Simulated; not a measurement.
**C$_{3}$H$_{13}$BN$_{2}$: molecular dynamics (part 1 of 6)**

C$_{3}$H$_{13}$BN$_{2}$, computed with RKS B3LYP-D4/6-31G*.

It belongs to a series of runs on one base structure; here: dynamics from the highest image of the converged band. Figures and captions count atoms from 1; the log counts them from 0 in places.

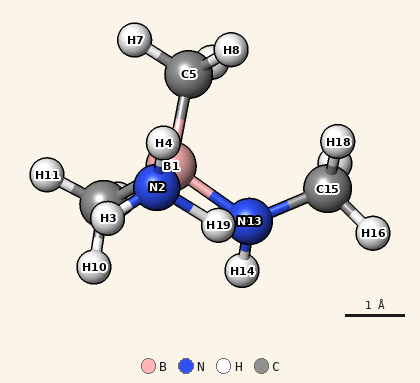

Fig. 1: The starting structure (ball-and-stick view, seen on its broad side; atoms are numbered from 1 in the order of the input). Bond lengths as drawn: B–C 1.61 Å, B–N 1.63 to 1.64 Å, C–H 1.09 to 1.10 Å, C–N 1.46 Å and H–N 1.02 to 1.29 Å.

### The input
```yaml
crystal:
  periodic: [false, false, false]
  atoms:
    - { symbol: B, position_ang: [-0.038037, -0.339238, 0.295446] }
    - { symbol: "N", position_ang: [-0.517572, 0.387767, 1.680017] }
    - { symbol: H, position_ang: [-1.434639, 0.828675, 1.678412] }
    - { symbol: H, position_ang: [0.150849, 1.008989, 2.130713] }
    - { symbol: C, position_ang: [1.426536, 0.147795, -0.160313] }
    - { symbol: H, position_ang: [1.848496, -0.497239, -0.943422] }
    - { symbol: H, position_ang: [1.382822, 1.161281, -0.582304] }
    - { symbol: H, position_ang: [2.165644, 0.177747, 0.654531] }
    - { symbol: C, position_ang: [-1.198676, -0.276093, -0.820412] }
    - { symbol: H, position_ang: [-2.180324, -0.612474, -0.448454] }
    - { symbol: H, position_ang: [-1.339503, 0.743546, -1.205104] }
    - { symbol: H, position_ang: [-0.958257, -0.906187, -1.688181] }
    - { symbol: "N", position_ang: [-0.052368, -1.787501, 1.049544] }
    - { symbol: H, position_ang: [-0.79708, -2.391316, 0.705618] }
    - { symbol: C, position_ang: [1.173149, -2.556693, 1.263278] }
    - { symbol: H, position_ang: [0.982445, -3.434808, 1.891787] }
    - { symbol: H, position_ang: [1.621972, -2.896172, 0.319697] }
    - { symbol: H, position_ang: [1.911659, -1.931304, 1.773193] }
    - { symbol: H, position_ang: [-0.440216, -0.873676, 1.931152] }
basis:
  gaussian: { orbitals: "6-31G*" }
hamiltonian:
  xc: b3lyp
  dispersion: d4
md:
  timestep: 0.5
  n_steps: 200
  ensemble: nve
  temperature: 100.0
  initial_velocities: maxwell_boltzmann
  seed: 5661
```

Launch command:
```bash
dft run input.yaml --threads 4 --pin off --max-ram 5120MiB --backend cpu --events-out ev --progress --plain --runs-dir out
```

### Output
```
Engine: dft, aarch64-unknown-linux-gnu
Functional definition: B3LYP
  parameter a0 = 0.2
  parameter ax = 0.72
  parameter ac = 0.81
  exchange = (1 - a0 - ax)*slater_x + ax*b88_x + a0*exact_x
  correlation = (1 - ac)*vwn_rpa_c + ac*lyp_c
1429 factors; integrals over basis functions are off by at most 6.4e-4 eV
mean field evaluation 1: about -6965.7525 eV, gradient 8.1e1 eV
mean field evaluation 2: about -6957.4976 eV, gradient 9.9e1 eV
mean field evaluation 4: about -6980.2380 eV, gradient 3.9e0 eV
mean field evaluation 8: about -6980.2818 eV, gradient 8.3e-2 eV
mean field -6980.28185366 eV, -256.5206267169 hartree, gradient 3.5e-5 eV, S^2 0.000000; 0 other end points of the search recorded, 0 dependent functions left out
the calculation of the forces begins
reference -6980.28208400 eV, -256.5206351820 hartree; 25, 25 occupied and 91, 91 virtual orbitals, 1429 factors
md step     0: t =     0.00 fs  T =   100.0 K  F+E_penalty+E_count = -6980.90785672 eV  E_kin = 0.219742 eV  conserved = -6980.68811472 eV  (25 SCF iters)
these checks for a lower state are left out or cut short: starts, cluster_reference, orbital_swaps, neighbouring_geometries, increment
1429 factors; integrals over basis functions are off by at most 6.5e-4 eV
mean field evaluation 16: about -6980.2625 eV, gradient 7.2e-1 eV
mean field -6980.27627251 eV, -256.5204216135 hartree, gradient 8.1e-5 eV, S^2 0.000000; 0 other end points of the search recorded, 0 dependent functions left out
the calculation of the forces begins
reference -6980.27650240 eV, -256.5204300618 hartree; 25, 25 occupied and 91, 91 virtual orbitals, 1429 factors
md step     1: t =     0.50 fs  T =    97.8 K  F+E_penalty+E_count = -6980.90285225 eV  E_kin = 0.214806 eV  conserved = -6980.68804657 eV  (27 SCF iters, 3 dispersion substeps)
[... from here on the SCF iterations and repeated set-up lines of each step are left out, up to the last step ...]
md step     2: t =     1.00 fs  T =    91.4 K  F+E_penalty+E_count = -6980.88867709 eV  E_kin = 0.200819 eV  conserved = -6980.68785797 eV  (27 SCF iters, 3 dispersion substeps)
md step     3: t =     1.50 fs  T =    82.2 K  F+E_penalty+E_count = -6980.86827721 eV  E_kin = 0.180671 eV  conserved = -6980.68760628 eV  (24 SCF iters, 3 dispersion substeps)
md step     4: t =     2.00 fs  T =    72.0 K  F+E_penalty+E_count = -6980.84557578 eV  E_kin = 0.158204 eV  conserved = -6980.68737155 eV  (23 SCF iters, 3 dispersion substeps)
md step     5: t =     2.50 fs  T =    62.4 K  F+E_penalty+E_count = -6980.82423532 eV  E_kin = 0.137011 eV  conserved = -6980.68722385 eV  (23 SCF iters, 3 dispersion substeps)
md step     6: t =     3.00 fs  T =    54.3 K  F+E_penalty+E_count = -6980.80657759 eV  E_kin = 0.119385 eV  conserved = -6980.68719308 eV  (23 SCF iters, 3 dispersion substeps)
md step     7: t =     3.50 fs  T =    48.2 K  F+E_penalty+E_count = -6980.79311758 eV  E_kin = 0.105859 eV  conserved = -6980.68725874 eV  (23 SCF iters, 3 dispersion substeps)
md step     8: t =     4.00 fs  T =    43.5 K  F+E_penalty+E_count = -6980.78287075 eV  E_kin = 0.095507 eV  conserved = -6980.68736380 eV  (23 SCF iters, 3 dispersion substeps)
md step     9: t =     4.50 fs  T =    39.5 K  F+E_penalty+E_count = -6980.77422094 eV  E_kin = 0.086776 eV  conserved = -6980.68744470 eV  (23 SCF iters, 3 dispersion substeps)
md step    10: t =     5.00 fs  T =    35.7 K  F+E_penalty+E_count = -6980.76590215 eV  E_kin = 0.078443 eV  conserved = -6980.68745880 eV  (23 SCF iters, 3 dispersion substeps)
md step    11: t =     5.50 fs  T =    32.0 K  F+E_penalty+E_count = -6980.75767130 eV  E_kin = 0.070274 eV  conserved = -6980.68739761 eV  (23 SCF iters, 3 dispersion substeps)
md step    12: t =     6.00 fs  T =    28.7 K  F+E_penalty+E_count = -6980.75045508 eV  E_kin = 0.063171 eV  conserved = -6980.68728443 eV  (23 SCF iters, 3 dispersion substeps)
md step    13: t =     6.50 fs  T =    26.8 K  F+E_penalty+E_count = -6980.74599723 eV  E_kin = 0.058835 eV  conserved = -6980.68716185 eV  (23 SCF iters, 3 dispersion substeps)
md step    14: t =     7.00 fs  T =    26.9 K  F+E_penalty+E_count = -6980.74619872 eV  E_kin = 0.059123 eV  conserved = -6980.68707543 eV  (23 SCF iters, 3 dispersion substeps)
md step    15: t =     7.50 fs  T =    29.7 K  F+E_penalty+E_count = -6980.75240373 eV  E_kin = 0.065344 eV  conserved = -6980.68705925 eV  (23 SCF iters, 3 dispersion substeps)
md step    16: t =     8.00 fs  T =    35.4 K  F+E_penalty+E_count = -6980.76485839 eV  E_kin = 0.077731 eV  conserved = -6980.68712703 eV  (23 SCF iters, 3 dispersion substeps)
md step    17: t =     8.50 fs  T =    43.3 K  F+E_penalty+E_count = -6980.78249335 eV  E_kin = 0.095225 eV  conserved = -6980.68726839 eV  (23 SCF iters, 3 dispersion substeps)
md step    18: t =     9.00 fs  T =    52.6 K  F+E_penalty+E_count = -6980.80308864 eV  E_kin = 0.115637 eV  conserved = -6980.68745154 eV  (24 SCF iters, 3 dispersion substeps)
md step    19: t =     9.50 fs  T =    62.0 K  F+E_penalty+E_count = -6980.82377755 eV  E_kin = 0.136146 eV  conserved = -6980.68763165 eV  (24 SCF iters, 3 dispersion substeps)
md step    20: t =    10.00 fs  T =    70.1 K  F+E_penalty+E_count = -6980.84175177 eV  E_kin = 0.153988 eV  conserved = -6980.68776364 eV  (27 SCF iters, 3 dispersion substeps)
md step    21: t =    10.50 fs  T =    76.1 K  F+E_penalty+E_count = -6980.85496434 eV  E_kin = 0.167148 eV  conserved = -6980.68781634 eV  (27 SCF iters, 3 dispersion substeps)
md step    22: t =    11.00 fs  T =    79.6 K  F+E_penalty+E_count = -6980.86261687 eV  E_kin = 0.174836 eV  conserved = -6980.68778131 eV  (26 SCF iters, 3 dispersion substeps)
md step    23: t =    11.50 fs  T =    80.8 K  F+E_penalty+E_count = -6980.86529089 eV  E_kin = 0.177617 eV  conserved = -6980.68767387 eV  (27 SCF iters, 3 dispersion substeps)
md step    24: t =    12.00 fs  T =    80.6 K  F+E_penalty+E_count = -6980.86470996 eV  E_kin = 0.177184 eV  conserved = -6980.68752563 eV  (27 SCF iters, 3 dispersion substeps)
md step    25: t =    12.50 fs  T =    80.0 K  F+E_penalty+E_count = -6980.86324689 eV  E_kin = 0.175873 eV  conserved = -6980.68737355 eV  (26 SCF iters, 3 dispersion substeps)
md step    26: t =    13.00 fs  T =    80.1 K  F+E_penalty+E_count = -6980.86334999 eV  E_kin = 0.176100 eV  conserved = -6980.68724951 eV  (25 SCF iters, 3 dispersion substeps)
md step    27: t =    13.50 fs  T =    81.9 K  F+E_penalty+E_count = -6980.86705026 eV  E_kin = 0.179877 eV  conserved = -6980.68717364 eV  (26 SCF iters, 3 dispersion substeps)
md step    28: t =    14.00 fs  T =    85.8 K  F+E_penalty+E_count = -6980.87565531 eV  E_kin = 0.188503 eV  conserved = -6980.68715222 eV  (26 SCF iters, 3 dispersion substeps)
md step    29: t =    14.50 fs  T =    92.1 K  F+E_penalty+E_count = -6980.88966625 eV  E_kin = 0.202488 eV  conserved = -6980.68717858 eV  (25 SCF iters, 3 dispersion substeps)
md step    30: t =    15.00 fs  T =   100.9 K  F+E_penalty+E_count = -6980.90888906 eV  E_kin = 0.221649 eV  conserved = -6980.68724045 eV  (25 SCF iters, 3 dispersion substeps)
md step    31: t =    15.50 fs  T =   111.6 K  F+E_penalty+E_count = -6980.93264361 eV  E_kin = 0.245319 eV  conserved = -6980.68732434 eV  (26 SCF iters, 3 dispersion substeps)
md step    32: t =    16.00 fs  T =   124.0 K  F+E_penalty+E_count = -6980.95997893 eV  E_kin = 0.272560 eV  conserved = -6980.68741914 eV  (25 SCF iters, 3 dispersion substeps)
md step    33: t =    16.50 fs  T =   137.6 K  F+E_penalty+E_count = -6980.98985271 eV  E_kin = 0.302341 eV  conserved = -6980.68751127 eV  (26 SCF iters, 3 dispersion substeps)
md step    34: t =    17.00 fs  T =   151.9 K  F+E_penalty+E_count = -6981.02132909 eV  E_kin = 0.333751 eV  conserved = -6980.68757804 eV  (25 SCF iters, 3 dispersion substeps)
md step    35: t =    17.50 fs  T =   166.7 K  F+E_penalty+E_count = -6981.05386873 eV  E_kin = 0.366274 eV  conserved = -6980.68759478 eV  (26 SCF iters, 3 dispersion substeps)
md step    36: t =    18.00 fs  T =   182.1 K  F+E_penalty+E_count = -6981.08762300 eV  E_kin = 0.400067 eV  conserved = -6980.68755590 eV  (25 SCF iters, 3 dispersion substeps)
md step    37: t =    18.50 fs  T =   198.4 K  F+E_penalty+E_count = -6981.12341887 eV  E_kin = 0.435915 eV  conserved = -6980.68750365 eV  (25 SCF iters, 3 dispersion substeps)
md step    38: t =    19.00 fs  T =   216.0 K  F+E_penalty+E_count = -6981.16208280 eV  E_kin = 0.474558 eV  conserved = -6980.68752472 eV  (25 SCF iters, 3 dispersion substeps)
md step    39: t =    19.50 fs  T =   234.6 K  F+E_penalty+E_count = -6981.20318684 eV  E_kin = 0.515487 eV  conserved = -6980.68770014 eV  (25 SCF iters, 3 dispersion substeps)
md step    40: t =    20.00 fs  T =   253.0 K  F+E_penalty+E_count = -6981.24396890 eV  E_kin = 0.555939 eV  conserved = -6980.68802982 eV  (26 SCF iters, 3 dispersion substeps)
md step    41: t =    20.50 fs  T =   269.0 K  F+E_penalty+E_count = -6981.27943562 eV  E_kin = 0.591024 eV  conserved = -6980.68841162 eV  (26 SCF iters, 3 dispersion substeps)
md step    42: t =    21.00 fs  T =   280.0 K  F+E_penalty+E_count = -6981.30391310 eV  E_kin = 0.615215 eV  conserved = -6980.68869827 eV  (26 SCF iters, 3 dispersion substeps)
md step    43: t =    21.50 fs  T =   284.2 K  F+E_penalty+E_count = -6981.31323261 eV  E_kin = 0.624452 eV  conserved = -6980.68878054 eV  (26 SCF iters, 3 dispersion substeps)
md step    44: t =    22.00 fs  T =   281.1 K  F+E_penalty+E_count = -6981.30637036 eV  E_kin = 0.617740 eV  conserved = -6980.68863009 eV  (26 SCF iters, 3 dispersion substeps)
md step    45: t =    22.50 fs  T =   272.0 K  F+E_penalty+E_count = -6981.28588372 eV  E_kin = 0.597589 eV  conserved = -6980.68829499 eV  (26 SCF iters, 3 dispersion substeps)
md step    46: t =    23.00 fs  T =   259.1 K  F+E_penalty+E_count = -6981.25718621 eV  E_kin = 0.569317 eV  conserved = -6980.68786939 eV  (29 SCF iters, 3 dispersion substeps)
md step    47: t =    23.50 fs  T =   245.6 K  F+E_penalty+E_count = -6981.22708261 eV  E_kin = 0.539619 eV  conserved = -6980.68746364 eV  (29 SCF iters, 3 dispersion substeps)
md step    48: t =    24.00 fs  T =   234.3 K  F+E_penalty+E_count = -6981.20203646 eV  E_kin = 0.514859 eV  conserved = -6980.68717704 eV  (29 SCF iters, 3 dispersion substeps)
md step    49: t =    24.50 fs  T =   227.3 K  F+E_penalty+E_count = -6981.18660096 eV  E_kin = 0.499525 eV  conserved = -6980.68707643 eV  (29 SCF iters, 3 dispersion substeps)
md step    50: t =    25.00 fs  T =   225.3 K  F+E_penalty+E_count = -6981.18236632 eV  E_kin = 0.495185 eV  conserved = -6980.68718147 eV  (29 SCF iters, 3 dispersion substeps)
md step    51: t =    25.50 fs  T =   227.6 K  F+E_penalty+E_count = -6981.18766950 eV  E_kin = 0.500212 eV  conserved = -6980.68745711 eV  (29 SCF iters, 3 dispersion substeps)
md step    52: t =    26.00 fs  T =   232.3 K  F+E_penalty+E_count = -6981.19818272 eV  E_kin = 0.510367 eV  conserved = -6980.68781553 eV  (29 SCF iters, 3 dispersion substeps)
md step    53: t =    26.50 fs  T =   236.7 K  F+E_penalty+E_count = -6981.20835427 eV  E_kin = 0.520230 eV  conserved = -6980.68812435 eV  (27 SCF iters, 3 dispersion substeps)
md step    54: t =    27.00 fs  T =   239.0 K  F+E_penalty+E_count = -6981.21351833 eV  E_kin = 0.525281 eV  conserved = -6980.68823740 eV  (28 SCF iters, 3 dispersion substeps)
md step    55: t =    27.50 fs  T =   238.5 K  F+E_penalty+E_count = -6981.21215449 eV  E_kin = 0.524098 eV  conserved = -6980.68805694 eV  (25 SCF iters, 3 dispersion substeps)
md step    56: t =    28.00 fs  T =   236.5 K  F+E_penalty+E_count = -6981.20728302 eV  E_kin = 0.519660 eV  conserved = -6980.68762296 eV  (25 SCF iters, 3 dispersion substeps)
md step    57: t =    28.50 fs  T =   236.0 K  F+E_penalty+E_count = -6981.20570572 eV  E_kin = 0.518553 eV  conserved = -6980.68715298 eV  (24 SCF iters, 3 dispersion substeps)
md step    58: t =    29.00 fs  T =   240.1 K  F+E_penalty+E_count = -6981.21462537 eV  E_kin = 0.527682 eV  conserved = -6980.68694320 eV  (24 SCF iters, 3 dispersion substeps)
md step    59: t =    29.50 fs  T =   250.3 K  F+E_penalty+E_count = -6981.23721274 eV  E_kin = 0.550057 eV  conserved = -6980.68715584 eV  (25 SCF iters, 3 dispersion substeps)
md step    60: t =    30.00 fs  T =   265.1 K  F+E_penalty+E_count = -6981.27019667 eV  E_kin = 0.582505 eV  conserved = -6980.68769185 eV  (25 SCF iters, 3 dispersion substeps)
md step    61: t =    30.50 fs  T =   280.8 K  F+E_penalty+E_count = -6981.30531006 eV  E_kin = 0.617031 eV  conserved = -6980.68827954 eV  (27 SCF iters, 3 dispersion substeps)
md step    62: t =    31.00 fs  T =   293.4 K  F+E_penalty+E_count = -6981.33333271 eV  E_kin = 0.644655 eV  conserved = -6980.68867742 eV  (25 SCF iters, 3 dispersion substeps)
md step    63: t =    31.50 fs  T =   299.9 K  F+E_penalty+E_count = -6981.34782729 eV  E_kin = 0.659038 eV  conserved = -6980.68878907 eV  (24 SCF iters, 3 dispersion substeps)
md step    64: t =    32.00 fs  T =   299.5 K  F+E_penalty+E_count = -6981.34678303 eV  E_kin = 0.658139 eV  conserved = -6980.68864403 eV  (25 SCF iters, 3 dispersion substeps)
md step    65: t =    32.50 fs  T =   293.1 K  F+E_penalty+E_count = -6981.33229034 eV  E_kin = 0.643960 eV  conserved = -6980.68833068 eV  (26 SCF iters, 3 dispersion substeps)
md step    66: t =    33.00 fs  T =   282.7 K  F+E_penalty+E_count = -6981.30920021 eV  E_kin = 0.621251 eV  conserved = -6980.68794918 eV  (25 SCF iters, 3 dispersion substeps)
md step    67: t =    33.50 fs  T =   271.2 K  F+E_penalty+E_count = -6981.28351514 eV  E_kin = 0.595921 eV  conserved = -6980.68759433 eV  (26 SCF iters, 3 dispersion substeps)
md step    68: t =    34.00 fs  T =   261.0 K  F+E_penalty+E_count = -6981.26083280 eV  E_kin = 0.573483 eV  conserved = -6980.68734980 eV  (26 SCF iters, 3 dispersion substeps)
md step    69: t =    34.50 fs  T =   253.8 K  F+E_penalty+E_count = -6981.24498255 eV  E_kin = 0.557705 eV  conserved = -6980.68727784 eV  (26 SCF iters, 3 dispersion substeps)
md step    70: t =    35.00 fs  T =   250.1 K  F+E_penalty+E_count = -6981.23704538 eV  E_kin = 0.549645 eV  conserved = -6980.68740072 eV  (25 SCF iters, 3 dispersion substeps)
md step    71: t =    35.50 fs  T =   249.1 K  F+E_penalty+E_count = -6981.23505006 eV  E_kin = 0.547370 eV  conserved = -6980.68767971 eV  (25 SCF iters, 3 dispersion substeps)
md step    72: t =    36.00 fs  T =   248.8 K  F+E_penalty+E_count = -6981.23464813 eV  E_kin = 0.546643 eV  conserved = -6980.68800560 eV  (24 SCF iters, 3 dispersion substeps)
md step    73: t =    36.50 fs  T =   247.0 K  F+E_penalty+E_count = -6981.23087806 eV  E_kin = 0.542661 eV  conserved = -6980.68821661 eV  (24 SCF iters, 3 dispersion substeps)
md step    74: t =    37.00 fs  T =   242.3 K  F+E_penalty+E_count = -6981.22067431 eV  E_kin = 0.532511 eV  conserved = -6980.68816331 eV  (24 SCF iters, 3 dispersion substeps)
md step    75: t =    37.50 fs  T =   235.4 K  F+E_penalty+E_count = -6981.20507998 eV  E_kin = 0.517267 eV  conserved = -6980.68781256 eV  (25 SCF iters, 3 dispersion substeps)
md step    76: t =    38.00 fs  T =   228.6 K  F+E_penalty+E_count = -6981.18961283 eV  E_kin = 0.502290 eV  conserved = -6980.68732298 eV  (25 SCF iters, 3 dispersion substeps)
md step    77: t =    38.50 fs  T =   225.2 K  F+E_penalty+E_count = -6981.18178014 eV  E_kin = 0.494797 eV  conserved = -6980.68698300 eV  (25 SCF iters, 3 dispersion substeps)
md step    78: t =    39.00 fs  T =   227.4 K  F+E_penalty+E_count = -6981.18675518 eV  E_kin = 0.499748 eV  conserved = -6980.68700682 eV  (25 SCF iters, 3 dispersion substeps)
md step    79: t =    39.50 fs  T =   235.2 K  F+E_penalty+E_count = -6981.20419492 eV  E_kin = 0.516829 eV  conserved = -6980.68736606 eV  (25 SCF iters, 3 dispersion substeps)
md step    80: t =    40.00 fs  T =   246.1 K  F+E_penalty+E_count = -6981.22859992 eV  E_kin = 0.540764 eV  conserved = -6980.68783552 eV  (26 SCF iters, 3 dispersion substeps)
md step    81: t =    40.50 fs  T =   256.9 K  F+E_penalty+E_count = -6981.25260766 eV  E_kin = 0.564420 eV  conserved = -6980.68818773 eV  (26 SCF iters, 3 dispersion substeps)
md step    82: t =    41.00 fs  T =   264.9 K  F+E_penalty+E_count = -6981.27047316 eV  E_kin = 0.582149 eV  conserved = -6980.68832448 eV  (26 SCF iters, 3 dispersion substeps)
md step    83: t =    41.50 fs  T =   269.2 K  F+E_penalty+E_count = -6981.27971622 eV  E_kin = 0.591443 eV  conserved = -6980.68827274 eV  (27 SCF iters, 3 dispersion substeps)
md step    84: t =    42.00 fs  T =   269.7 K  F+E_penalty+E_count = -6981.28086076 eV  E_kin = 0.592748 eV  conserved = -6980.68811315 eV  (25 SCF iters, 3 dispersion substeps)
md step    85: t =    42.50 fs  T =   267.7 K  F+E_penalty+E_count = -6981.27625301 eV  E_kin = 0.588329 eV  conserved = -6980.68792426 eV  (26 SCF iters, 3 dispersion substeps)
md step    86: t =    43.00 fs  T =   264.4 K  F+E_penalty+E_count = -6981.26881220 eV  E_kin = 0.581048 eV  conserved = -6980.68776465 eV  (25 SCF iters, 3 dispersion substeps)
md step    87: t =    43.50 fs  T =   260.9 K  F+E_penalty+E_count = -6981.26105052 eV  E_kin = 0.573376 eV  conserved = -6980.68767490 eV  (25 SCF iters, 3 dispersion substeps)
md step    88: t =    44.00 fs  T =   257.9 K  F+E_penalty+E_count = -6981.25438241 eV  E_kin = 0.566702 eV  conserved = -6980.68768084 eV  (26 SCF iters, 3 dispersion substeps)
md step    89: t =    44.50 fs  T =   255.3 K  F+E_penalty+E_count = -6981.24870482 eV  E_kin = 0.560917 eV  conserved = -6980.68778790 eV  (26 SCF iters, 3 dispersion substeps)
md step    90: t =    45.00 fs  T =   252.3 K  F+E_penalty+E_count = -6981.24234682 eV  E_kin = 0.554381 eV  conserved = -6980.68796616 eV  (26 SCF iters, 3 dispersion substeps)
md step    91: t =    45.50 fs  T =   247.8 K  F+E_penalty+E_count = -6981.23259999 eV  E_kin = 0.544463 eV  conserved = -6980.68813749 eV  (25 SCF iters, 3 dispersion substeps)
md step    92: t =    46.00 fs  T =   240.6 K  F+E_penalty+E_count = -6981.21698101 eV  E_kin = 0.528795 eV  conserved = -6980.68818614 eV  (26 SCF iters, 3 dispersion substeps)
md step    93: t =    46.50 fs  T =   230.7 K  F+E_penalty+E_count = -6981.19500081 eV  E_kin = 0.506987 eV  conserved = -6980.68801370 eV  (26 SCF iters, 3 dispersion substeps)
md step    94: t =    47.00 fs  T =   219.3 K  F+E_penalty+E_count = -6981.16956639 eV  E_kin = 0.481938 eV  conserved = -6980.68762855 eV  (26 SCF iters, 3 dispersion substeps)
md step    95: t =    47.50 fs  T =   209.1 K  F+E_penalty+E_count = -6981.14671981 eV  E_kin = 0.459524 eV  conserved = -6980.68719574 eV  (26 SCF iters, 3 dispersion substeps)
md step    96: t =    48.00 fs  T =   203.0 K  F+E_penalty+E_count = -6981.13308760 eV  E_kin = 0.446130 eV  conserved = -6980.68695762 eV  (25 SCF iters, 3 dispersion substeps)
md step    97: t =    48.50 fs  T =   202.6 K  F+E_penalty+E_count = -6981.13228913 eV  E_kin = 0.445240 eV  conserved = -6980.68704893 eV  (25 SCF iters, 3 dispersion substeps)
md step    98: t =    49.00 fs  T =   207.3 K  F+E_penalty+E_count = -6981.14296148 eV  E_kin = 0.455577 eV  conserved = -6980.68738440 eV  (24 SCF iters, 3 dispersion substeps)
md step    99: t =    49.50 fs  T =   214.9 K  F+E_penalty+E_count = -6981.15998509 eV  E_kin = 0.472242 eV  conserved = -6980.68774307 eV  (25 SCF iters, 3 dispersion substeps)
md step   100: t =    50.00 fs  T =   222.9 K  F+E_penalty+E_count = -6981.17774707 eV  E_kin = 0.489802 eV  conserved = -6980.68794505 eV  (25 SCF iters, 3 dispersion substeps)
md step   101: t =    50.50 fs  T =   229.8 K  F+E_penalty+E_count = -6981.19290328 eV  E_kin = 0.504957 eV  conserved = -6980.68794673 eV  (25 SCF iters, 3 dispersion substeps)
md step   102: t =    51.00 fs  T =   235.4 K  F+E_penalty+E_count = -6981.20517278 eV  E_kin = 0.517360 eV  conserved = -6980.68781304 eV  (25 SCF iters, 3 dispersion substeps)
```

Timing: the B3LYP-D4/6-31G* dynamics run behind this (19 atoms in its input) took 6 min of wall time on 4 threads of Arm Neoverse V2, with a peak memory of 0.3 GiB. The host was shared, and the program was a development build.
